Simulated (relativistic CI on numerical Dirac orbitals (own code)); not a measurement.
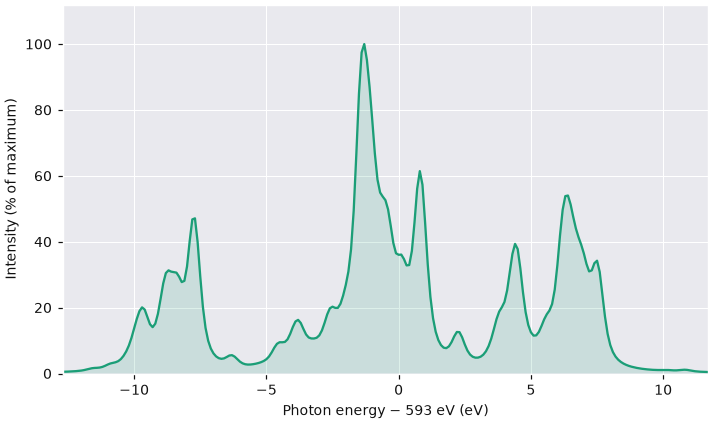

L₂,₃ X-ray absorption of Cr⁵⁺ (chromium, Z = 24), [Ar] 3d, in a field of Oh symmetry with 10Dq = 50,200 cm⁻¹. Multiplet model: relativistic Dirac–Coulomb–Breit theory, one configuration a step, Slater integrals scaled by 0.7, 300 K, Voigt broadening (Lorentzian 0.4 eV, Gaussian 0.3 eV full widths), computed with a radial Dirac CI code.

Describe the spectrum.

The main maxima lie at 583.3 eV (20), 584.3 eV (31), 585.3 eV (47), 589.2 eV (16), 591.7 eV (100), 593.8 eV (61), 595.2 eV (13), 597.4 eV (39), 599.4 eV (54) and 600.5 eV (34), heights in % of the largest; the centroid is at 592.7 eV. The ground state has S = 0.50.

Note: free-ion energies, so absolute edge positions are off by a few eV from solids.
